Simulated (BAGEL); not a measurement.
# C2H2BrF3 (SMILES FC(F)(F)CBr) at HF/STO-3G (density fitting with cc-pvqz-jkfit)

What is the vertical ionisation energy of C2H2BrF3 at HF/STO-3G (density fitting with cc-pvqz-jkfit)? 

The results are computed with BAGEL 1.2.2.

4 further runs of the same task are left out: 2 that didn't finish, 2 set aside as unsound or not needed. Runs told in other sessions of the task aren't counted.

## 1. The molecule

C2H2BrF3 has 8 atoms, charge 0, and is taken as a singlet. As SMILES, `FC(F)(F)CBr`. Geometry: relaxed at PBE0-D4/def2-TZVP.

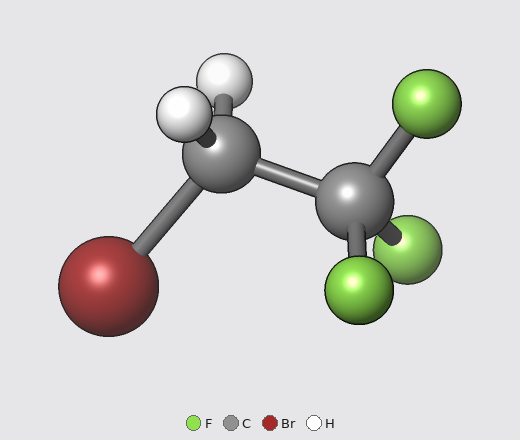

Viewed from a chosen angle; fluorine green, carbon grey, bromine red, hydrogen white.

## 2. The energy at HF/STO-3G (density fitting with cc-pvqz-jkfit)

job.json

```json
{ "bagel": [

{
  "title": "molecule",
  "basis": "sto-3g",
  "df_basis": "cc-pvqz-jkfit",
  "angstrom": "true",
  "geometry": [
    { "atom": "F", "xyz": [   -0.617610,   -1.087860,    1.204820 ] },
    { "atom": "C", "xyz": [    0.254000,   -0.649530,    0.298010 ] },
    { "atom": "F", "xyz": [    1.413410,   -0.426740,    0.914470 ] },
    { "atom": "F", "xyz": [    0.449540,   -1.639120,   -0.587500 ] },
    { "atom": "C", "xyz": [   -0.248100,    0.566100,   -0.443520 ] },
    { "atom": "Br", "xyz": [   -0.560950,    2.058650,    0.726410 ] },
    { "atom": "H", "xyz": [   -1.186080,    0.316740,   -0.933490 ] },
    { "atom": "H", "xyz": [    0.495780,    0.861790,   -1.179220 ] }
  ]
},
{ "title": "hf" },
{ "title": "print", "file": "orbitals.molden", "orbitals": "true" }

]}
```

The run is started by

```
$ BAGEL_NUM_THREADS=1 BAGEL job.json > job.out
```

The log of the run:

```text
* using 1 threads per process

  ===============================================================
  ===============================================================

  *** Geometry ***

  { "atom" : "F", "xyz" : [     -1.167114,     -2.055757,      2.276780 ] },
  { "atom" : "C", "xyz" : [      0.479990,     -1.227434,      0.563157 ] },
  { "atom" : "F", "xyz" : [      2.670958,     -0.806422,      1.728098 ] },
  { "atom" : "F", "xyz" : [      0.849507,     -3.097488,     -1.110214 ] },
  { "atom" : "C", "xyz" : [     -0.468841,      1.069774,     -0.838131 ] },
  { "atom" : "Br", "xyz" : [     -1.060042,      3.890285,      1.372716 ] },
  { "atom" : "H", "xyz" : [     -2.241366,      0.598552,     -1.764040 ] },
  { "atom" : "H", "xyz" : [      0.936888,      1.628547,     -2.228403 ] },

  Number of auxiliary basis functions:      850

  Since a DF basis is specified, we compute 2- and 3-index integrals:
    o Being stored without compression. Storage requirement is 0.014 GB

  Number of basis functions:       45
  Number of electrons      :       76

    * METHOD: MOLECULE                             0.78

  *** RHF ***

  === Nuclear Repulsion ===
   449.7958999338

      * DIIS with orbital gradients will be used.

  === RHF iteration (sto-3g) ===
      0      -2914.52756548          0.01922528           0.13
      1      -2914.73851813          0.00606491           0.13
      2      -2914.75934012          0.00097360           0.13
      3      -2914.76059125          0.00021004           0.13
      4      -2914.76064103          0.00004389           0.13
      5      -2914.76064324          0.00000576           0.13
      6      -2914.76064328          0.00000114           0.12
      7      -2914.76064328          0.00000029           0.13
      8      -2914.76064328          0.00000007           0.12
      9      -2914.76064328          0.00000003           0.12
     10      -2914.76064328          0.00000001           0.12
    * SCF iteration converged.

    * Permanent dipole moment:
           (    0.091235,    -0.019414,     0.582586) a.u.

    * METHOD: HF                                   1.60

    * METHOD: PRINT                                0.01

  ===============================================================
```

Wall time 2.5 s (1 thread of Arm Neoverse V1, shared host); peak memory 0.12 GiB.

## 3. The doublet cation, same level

calc.json

```json
{ "bagel": [

{
  "title": "molecule",
  "basis": "sto-3g",
  "df_basis": "cc-pvqz-jkfit",
  "angstrom": true,
  "geometry": [
    { "atom": "F", "xyz": [      -0.617610,      -1.087860,       1.204820 ] },
    { "atom": "C", "xyz": [       0.254000,      -0.649530,       0.298010 ] },
    { "atom": "F", "xyz": [       1.413410,      -0.426740,       0.914470 ] },
    { "atom": "F", "xyz": [       0.449540,      -1.639120,      -0.587500 ] },
    { "atom": "C", "xyz": [      -0.248100,       0.566100,      -0.443520 ] },
    { "atom": "Br", "xyz": [      -0.560950,       2.058650,       0.726410 ] },
    { "atom": "H", "xyz": [      -1.186080,       0.316740,      -0.933490 ] },
    { "atom": "H", "xyz": [       0.495780,       0.861790,      -1.179220 ] }
  ]
},

{ "title": "uhf", "charge": 1, "nopen": 1 },

{ "title": "print", "file": "orbitals.molden", "orbitals": true }

]}
```

The run is started by

```
$ BAGEL_NUM_THREADS=1 BAGEL calc.json > calc.out
```

The log of the run:

```text
* using 1 threads per process

  ===============================================================
  ===============================================================

  *** Geometry ***

  { "atom" : "F", "xyz" : [     -1.167114,     -2.055757,      2.276780 ] },
  { "atom" : "C", "xyz" : [      0.479990,     -1.227434,      0.563157 ] },
  { "atom" : "F", "xyz" : [      2.670958,     -0.806422,      1.728098 ] },
  { "atom" : "F", "xyz" : [      0.849507,     -3.097488,     -1.110214 ] },
  { "atom" : "C", "xyz" : [     -0.468841,      1.069774,     -0.838131 ] },
  { "atom" : "Br", "xyz" : [     -1.060042,      3.890285,      1.372716 ] },
  { "atom" : "H", "xyz" : [     -2.241366,      0.598552,     -1.764040 ] },
  { "atom" : "H", "xyz" : [      0.936888,      1.628547,     -2.228403 ] },

  Number of auxiliary basis functions:      850

  Since a DF basis is specified, we compute 2- and 3-index integrals:
    o Being stored without compression. Storage requirement is 0.014 GB

  Number of basis functions:       45
  Number of electrons      :       76

    * METHOD: MOLECULE                             0.79

  *** Open-shell HF ***

  === Nuclear Repulsion ===
   449.7958999338

      * DIIS with orbital gradients will be used.

  === UHF iteration (sto-3g) ===
      0      -2914.08165989          0.04642648           0.25
      1      -2914.36306760          0.02276193           0.25
      2      -2914.42986515          0.00964391           0.25
      3      -2914.44872256          0.00274426           0.25
      4      -2914.45665489          0.00124777           0.25
      5      -2914.45866686          0.00036061           0.24
      6      -2914.45882371          0.00020711           0.25
      7      -2914.45890096          0.00010657           0.25
      8      -2914.45892159          0.00006611           0.25
      9      -2914.45892889          0.00001503           0.26
     10      -2914.45892920          0.00000402           0.25
     11      -2914.45892925          0.00000071           0.26
     12      -2914.45892927          0.00000028           0.25
     13      -2914.45892927          0.00000017           0.25
     14      -2914.45892927          0.00000014           0.26
     15      -2914.45892927          0.00000013           0.26
     16      -2914.45892927          0.00000012           0.26
     17      -2914.45892927          0.00000012           0.27
     18      -2914.45892927          0.00000012           0.26
     19      -2914.45892927          0.00000012           0.25
     20      -2914.45892927          0.00000012           0.25
     21      -2914.45892927          0.00000012           0.24
     22      -2914.45892927          0.00000011           0.24
     23      -2914.45892927          0.00000009           0.24
     24      -2914.45892926          0.00000005           0.25
     25      -2914.45892926          0.00000002           0.25
     26      -2914.45892926          0.00000001           0.25
    * SCF iteration converged.

    * S^2 (UHF) is 0.7539

    * Permanent dipole moment:
           (    0.667265,    -1.751026,     0.686959) a.u.

    * METHOD: UHF                                  7.05

    * METHOD: PRINT                                0.01

  ===============================================================
```

It took 8.1 s on 1 thread of Arm Neoverse V1, shared host; peak memory 0.12 GiB.

## 4. What came out

Level: HF/STO-3G (density fitting with cc-pvqz-jkfit).

| quantity | value |
| --- | --- |
| singlet C2H2BrF3: total energy | -2914.76064 Eh |
| singlet C2H2BrF3: dipole moment | 1.50 D |
| singlet C2H2BrF3: HOMO energy | -8.89 eV |
| singlet C2H2BrF3: LUMO energy | 8.88 eV |
| singlet C2H2BrF3: HOMO–LUMO gap | 17.77 eV |
| doublet cation: total energy | -2914.45893 Eh |
| doublet cation: ⟨S²⟩ | 0.754 |
| vertical ionisation energy (to the doublet cation) | 8.210 eV |

**Reading.** Removing an electron at fixed nuclei costs 8.21 eV (792 kJ/mol). The negative HOMO energy of the first species, 8.89 eV, lies 0.68 eV above that difference. In a minimal basis such a difference can be off by several eV, whatever the method.
